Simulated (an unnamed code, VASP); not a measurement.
# NO in two plane-wave programs

One calculation is typed for both programs; each brings its own data sets and cutoff. How far apart do they land? The structure shown is the end of the VASP relaxation below.

Calculated with the unnamed code; plane waves, with VASP 6.6.1 beside it; single point at PBE with D3(BJ).

## (1) The structure

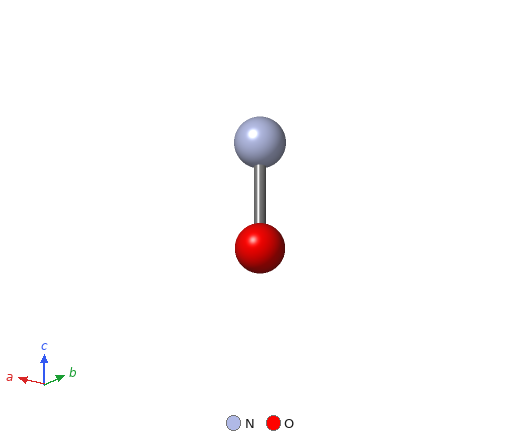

Start, viewed from a free direction; nitrogen light blue, oxygen red.

The cell holds 2 atoms: 1 N and 1 O. Its edges and angles: a = 11.000 Å, b = 11.500 Å, c = 14.000 Å, α = 90.0°, β = 90.0°, γ = 90.0°. Vacuum lies along a, b and c.

Coordinates:

```xyz
2
Lattice="11.0000 0.0000 0.0000 0.0000 11.5000 0.0000 0.0000 0.0000 14.0000" Properties=species:S:1:pos:R:3
N     5.5000    5.7500    7.5857
O     5.5000    5.7500    6.4143
```

## (2) VASP: relaxation, PBE with D3(BJ)

This run makes the geometry at which the two programs are then compared.

Lines of VASP's logs that name or quote its potential files are left out.

Contents of INCAR:

```
SYSTEM = NO
PREC = Normal
ENCUT = 400
EDIFF = 1E-05
NELM = 120
ISMEAR = 0
SIGMA = 0.01
LREAL = Auto
ALGO = Fast
GGA = PE
IVDW = 12
NBANDS = 12
ISPIN = 2
MAGMOM = 0.6 0.6
LORBIT = 11
LWAVE = .FALSE.
LCHARG = .FALSE.
NCORE = 4
IBRION = 2
NSW = 40
ISIF = 2
EDIFFG = -0.03
POTIM = 0.4
MAXMIX = 40
ISYM = 0
```

Contents of POSCAR:

```
NO
1.0
   11.0000000000      0.0000000000      0.0000000000
    0.0000000000     11.5000000000      0.0000000000
    0.0000000000      0.0000000000     14.0000000000
N O
1 1
Direct
    0.5000000000      0.5000000000      0.5414285700
    0.5000000000      0.5000000000      0.4585714300
```

Contents of KPOINTS:

```
Automatic mesh
0
Gamma
1 1 1
0 0 0
```

The projector-augmented-wave data sets are N and O (PBE family, release 64).

Launch:

```console
mpirun -np 4 vasp_gam
```

Numbers of over 12 decimals in the logs are rounded to 6 here.

The log of the run:

```text
[banner, memory and clock lines left out]
running    4 mpi-ranks, on    1 nodes
 distrk:  each k-point on    4 cores,    1 groups
 distr:  one band on    4 cores,    1 groups

 POSCAR found type information on POSCAR N O
 POSCAR found :  2 types and       2 ions
|                                                                             |
|               ----> ADVICE to this user running VASP <----                  |
|                                                                             |
|     You have a (more or less) 'small supercell' and for smaller cells       |
|     it is recommended to use the reciprocal-space projection scheme!        |
|     The real-space optimization is not efficient for small cells and it     |
|     is also less accurate ...                                               |
|     Therefore, set LREAL=.FALSE. in the INCAR file.                         |
|                                                                             |

 LDA part: xc-table for (Slater+PW92), standard interpolation
 POSCAR, INCAR and KPOINTS ok, starting setup
 FFT: planning ... GRIDC
 FFT: planning ... GRID_SOFT
 FFT: planning ... GRID
 WAVECAR not read
 entering main loop
       N       E                     dE             d eps       ncg     rms          rms(c)
DAV:   1     0.118481353875E+03    0.11848E+03   -0.21981E+03    64   0.372E+02
DAV:   2     0.241877708599E+02   -0.94294E+02   -0.93221E+02    88   0.728E+01
DAV:   3    -0.935643045405E+01   -0.33544E+02   -0.33389E+02    68   0.760E+01
DAV:   4    -0.123884187368E+02   -0.30320E+01   -0.30300E+01    72   0.251E+01
DAV:   5    -0.124411267044E+02   -0.52708E-01   -0.48946E-01    56   0.233E+00    0.635E+00
RMM:   6    -0.121592365412E+02    0.28189E+00   -0.70051E-01    48   0.623E+00    0.473E+00
RMM:   7    -0.121569926181E+02    0.22439E-02   -0.33774E-01    48   0.446E+00    0.266E+00
RMM:   8    -0.122077229047E+02   -0.50730E-01   -0.14884E-01    48   0.250E+00    0.951E-01
RMM:   9    -0.122604094856E+02   -0.52687E-01   -0.38877E-02    49   0.127E+00    0.312E-01
RMM:  10    -0.122791038210E+02   -0.18694E-01   -0.69925E-03    48   0.605E-01    0.267E-01
RMM:  11    -0.122847445169E+02   -0.56407E-02   -0.23905E-03    49   0.324E-01    0.459E-01
RMM:  12    -0.122805123088E+02    0.42322E-02   -0.15041E-03    48   0.319E-01    0.137E-01
RMM:  13    -0.122875745384E+02   -0.70622E-02   -0.45605E-04    48   0.187E-01    0.600E-02
RMM:  14    -0.122902927565E+02   -0.27182E-02   -0.17889E-04    49   0.974E-02    0.338E-02
RMM:  15    -0.122925562867E+02   -0.22635E-02   -0.22752E-04    48   0.812E-02    0.149E-02
RMM:  16    -0.122930854541E+02   -0.52917E-03   -0.54992E-05    42   0.375E-02    0.102E-02
RMM:  17    -0.122936107856E+02   -0.52533E-03   -0.47718E-05    42   0.322E-02    0.926E-03
RMM:  18    -0.122941180262E+02   -0.50724E-03   -0.95459E-05    45   0.379E-02    0.676E-03
RMM:  19    -0.122942022093E+02   -0.84183E-04   -0.21420E-05    41   0.183E-02    0.601E-03
RMM:  20    -0.122943797381E+02   -0.17753E-03   -0.14697E-05    39   0.177E-02    0.649E-03
RMM:  21    -0.122944592576E+02   -0.79519E-04   -0.88437E-06    38   0.122E-02    0.571E-03
RMM:  22    -0.122944932432E+02   -0.33986E-04   -0.36079E-06    37   0.101E-02    0.507E-03
RMM:  23    -0.122945160095E+02   -0.22766E-04   -0.31164E-06    37   0.994E-03    0.489E-03
RMM:  24    -0.122945227709E+02   -0.67615E-05   -0.12174E-06    32   0.571E-03
   1 F= -.12303756E+02 E0= -.12303756E+02  d E =-.123038E+02  mag=     1.0001
[...]
2 F= -.12026682E+02 E0= -.12026682E+02  d E =0.277074E+00  mag=     1.0000
[...]
3 F= -.12310760E+02 E0= -.12310760E+02  d E =-.700460E-02  mag=     0.9998
 curvature:  -0.08 expect dE=-0.156E-04 dE for cont linesearch -0.156E-04
 ZBRENT: interpolating
 opt :   0.1201  next Energy=   -12.310772 (dE=-0.702E-02)
 bond charge predicted
       N       E                     dE             d eps       ncg     rms          rms(c)
DAV:   1    -0.123015345108E+02   -0.13767E-04   -0.61087E-04    48   0.199E-01    0.306E-02
RMM:   2    -0.123015236999E+02    0.10811E-04   -0.35732E-05    48   0.423E-02    0.157E-02
RMM:   3    -0.123015346949E+02   -0.10995E-04   -0.17274E-05    39   0.254E-02    0.795E-03
RMM:   4    -0.123015493559E+02   -0.14661E-04   -0.61574E-06    37   0.152E-02    0.365E-03
RMM:   5    -0.123015523579E+02   -0.30019E-05   -0.17817E-06    37   0.814E-03
   4 F= -.12310785E+02 E0= -.12310785E+02  d E =-.702894E-02  mag=     0.9999
 curvature:  -0.06 expect dE=-0.180E-05 dE for cont linesearch -0.180E-05
 trial: gam=-0.01577 g(F)=  0.299E-04 g(S)=  0.000E+00 ort = 0.187E-02 (trialstep = 0.824E+00)
 search vector abs. value=  0.779E-08
 reached required accuracy - stopping structural energy minimisation
```

From OUTCAR (step 2):

```text
ion  position               nearest neighbor table
   1  0.500  0.500  0.541-   2 1.16
   2  0.500  0.500  0.459-   1 1.16

 Found      1 irreducible k-points:

   k-points           NKPTS =      1   k-points in BZ     NKDIM =      1   number of bands    NBANDS=     12

   dimension x,y,z NGX =    54 NGY =   56 NGZ =   70
   dimension x,y,z NGXF=   108 NGYF=  112 NGZF=  140

   ENCUT  =  400.0 eV  29.40 Ry    5.42 a.u.  17.94 18.75 22.83*2*pi/ulx,y,z

   NELECT =      11.0000    total number of electrons

 k-points in reciprocal lattice and weights: Automatic mesh
   0.00000000  0.00000000  0.00000000       1.000

 Edisp (eV)   -0.00923

 average (electrostatic) potential at core
       1 -76.5178       2 -83.9959

 E-fermi :  -4.5709

 spin component 1
 k-point     1 :       0.0000    0.0000    0.0000
  band No.  band energies     occupation
    ...
      2     -16.9040      1.00000
      3     -12.6811      1.00000
      4     -12.6773      1.00000
      5     -11.6280      1.00000
      6      -4.6299      1.00000
      7      -4.3974      0.00000
      8      -0.2653      0.00000
      9       0.4958      0.00000
     10       0.5429      0.00000
     11       0.7956      0.00000
    ...

 spin component 2
 k-point     1 :       0.0000    0.0000    0.0000
  band No.  band energies     occupation
      1     -30.7709      1.00000
      2     -16.1501      1.00000
      3     -12.4244      1.00000
      4     -11.3764      1.00000
      5     -11.1094      1.00000
      6      -4.0025      0.00000
      7      -2.7543      0.00000
      8      -0.1990      0.00000
      9       0.5752      0.00000
     10       0.6033      0.00000
    ...

 Edisp (eV)   -0.00923

  Total      -1.10333    -1.33051    -1.06726     0.01147    -0.00001     0.00000
  in kB      -0.99815    -1.20367    -0.96552     0.01038    -0.00001     0.00000
  external pressure =       -1.06 kB  Pullay stress =        0.00 kB

  energy-cutoff  :      400.00
  volume of cell :     1771.00
      direct lattice vectors                 reciprocal lattice vectors
    11.000000000  0.000000000  0.000000000     0.090909091  0.000000000  0.000000000
     0.000000000 11.500000000  0.000000000     0.000000000  0.086956522  0.000000000
     0.000000000  0.000000000 14.000000000     0.000000000  0.000000000  0.071428571

 POSITION                                       TOTAL-FORCE (eV/Angst)
 -----------------------------------------------------------------------------------
      5.50000      5.75000      7.58570         0.000000     -0.000007      0.019691
      5.50000      5.75000      6.41430        -0.000000      0.000007     -0.019691
 -----------------------------------------------------------------------------------
    total drift:                                0.000001      0.000002     -0.009974

  FREE ENERGIE OF THE ION-ELECTRON SYSTEM (eV)
  ---------------------------------------------------
  free  energy   TOTEN  =       -12.3107847665 eV

  energy  without entropy=      -12.3107847665  energy(sigma->0) =      -12.31078477

 reached required accuracy - stopping structural energy minimisation

 total charge
# of ion       s       p       d       tot
------------------------------------------
    1        1.366   2.256   0.000   3.621
    2        1.644   3.448   0.000   5.091
--------------------------------------------------
tot          3.010   5.703   0.000   8.713

 magnetization (x)
# of ion       s       p       d       tot
------------------------------------------
    1        0.010   0.432   0.000   0.442
    2        0.003   0.259   0.000   0.262
--------------------------------------------------
tot          0.013   0.691   0.000   0.704
```

CONTCAR:

```
NO
   1.00000000000000
    11.0000000000000000    0.0000000000000000    0.0000000000000000
     0.0000000000000000   11.5000000000000000    0.0000000000000000
     0.0000000000000000    0.0000000000000000   14.0000000000000000
  N               O
     1     1
Direct
     0.5000000000230354    0.5000000014596376    0.5418354960048846
     0.4999999999769646    0.4999999985403624    0.4581645039951154
```

(Continued in part 2 of 2.)

[Lines on the potential files, build, host, timing and source positions are cut from VASP's logs without a mark.]

[Logs are printed without paths, hosts, clocks, repeated set-up lines and the standing remarks that a program may print on its own settings, such as how far it seeks lower states.]

[Hosts, paths, dates, database ids (printed as entryN), source tags and the programs' standing remarks are cut or masked in the printed files.]
